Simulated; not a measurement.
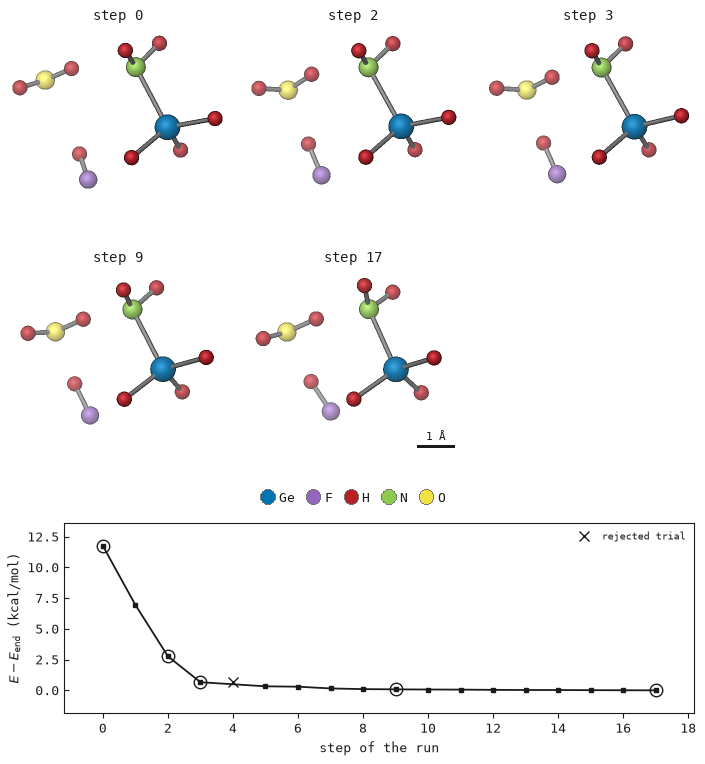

Frames of a relaxation of GeNH8OF, marked on the history of the run. A ball-and-stick model, seen at a tilt.

The run was meant to prepare an end point of a later path (reaction) calculation, from a guessed geometry; whether the relaxed structure still is that end point isn't judged here.

Level of theory: RKS PBE-D4/def2-SVP.

Input
```yaml
crystal:
  periodic: [false, false, false]
  atoms:
    - { symbol: Ge, position_ang: [-1.139483, 0.204498, -1.230388] }
    - { symbol: F, position_ang: [1.076587, -1.870508, -0.76598] }
    - { symbol: H, position_ang: [0.056393, 0.309349, -2.198064] }
    - { symbol: H, position_ang: [-2.377508, 0.921645, -1.862175] }
    - { symbol: H, position_ang: [-1.522998, -1.239333, -0.851778] }
    - { symbol: H, position_ang: [0.974416, 0.020003, 1.677128] }
    - { symbol: "N", position_ang: [-0.610352, 1.075911, 0.374292] }
    - { symbol: H, position_ang: [1.131669, -1.793285, 0.148014] }
    - { symbol: O, position_ang: [1.674955, -0.591886, 1.975778] }
    - { symbol: H, position_ang: [-0.318471, 2.042722, 0.180081] }
    - { symbol: H, position_ang: [-1.406247, 1.146456, 1.02297] }
    - { symbol: H, position_ang: [2.461039, -0.225572, 1.530121] }
basis:
  gaussian: { orbitals: def2-SVP }
hamiltonian:
  xc: pbe
  dispersion: d4
relax:
  f_tol: 0.03
  max_steps: 50
```

Command:
```bash
dft run input.yaml --threads 2 --pin off --max-ram 3072MiB --backend cpu --events-out ev --progress --plain --runs-dir out
```

### What happens along the run?

The atom that moves furthest after the best rigid fit is H12 (0.61 Å). By element the largest moves are H 0.61 Å, F 0.59 Å, O 0.56 Å, N 0.25 Å, Ge 0.18 Å. Near-neighbour distances that change, for instance: F2–H8 0.919 → 0.985 Å, H6–O9 0.977 → 1.021 Å, Ge1–N7 1.901 → 1.907 Å. Among the angles between lasting bonds that change: H4–Ge1–N7 110.6° → 107.9°. Among other motions, groups turn about Ge1–N7 by about 25°. Over 16 accepted moves (17 points after the start) the energy falls by 11.8 kcal/mol. Largest force component: 1.6 eV/Å at the start, 0.0084 eV/Å at the end. The line search rejected the trial step at point 4 of the run, counted from 0. The forces were under the threshold at step 8 (counted from 0), but the run went on from there. The run took 27 s on 2 threads of Intel(R) Xeon(R) Platinum 8488C (Sapphire Rapids) (shared host), peak memory 0.17 GiB. From step 0 to 2: O9 moves most (0.37 Å), energy −8.99 kcal/mol. From step 2 to 3: H6 moves most (0.19 Å), energy −2.11 kcal/mol. From step 3 to 9: H12 moves most (0.25 Å), energy −0.58 kcal/mol. From step 9 to 17: H12 moves most (0.30 Å), energy −0.08 kcal/mol.
